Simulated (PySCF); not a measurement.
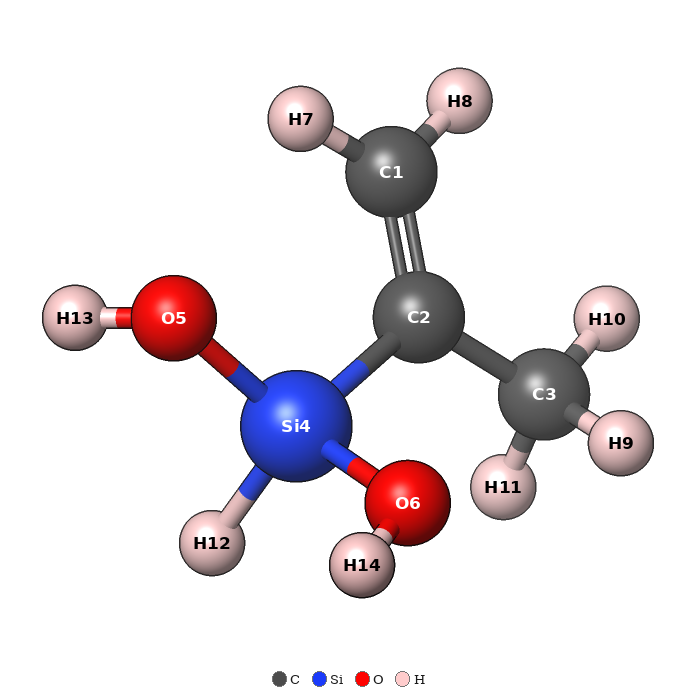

The geometry was computed by an optimisation with PBE0-D3(BJ)/def2-SVP. No frequency run is at hand to confirm it as a minimum. Method: delta-SCF UKS SCAN, pcX-2 on the ionised atom, pcseg-1 elsewhere, spin-free X2C (PySCF 2.14.0).

Give the core-electron binding energies (to vacuum; p and d levels without spin–orbit splitting) of C1 1s, C2 1s, C3 1s, Si4 1s, Si4 2p, O5 1s.

```tsv
atom	level	binding energy (eV)
C1	1s	290.1
C2	1s	290.1
C3	1s	290.7
Si4	1s	1847.5
Si4	2p	107.6
O5	1s	538.6
```

Cost: the PySCF run behind this (14 atoms in its input) needed 44 s of wall time on one thread of Arm Neoverse V1, with a peak memory of 0.67 GiB. The host was shared with other jobs, which can slow a run.
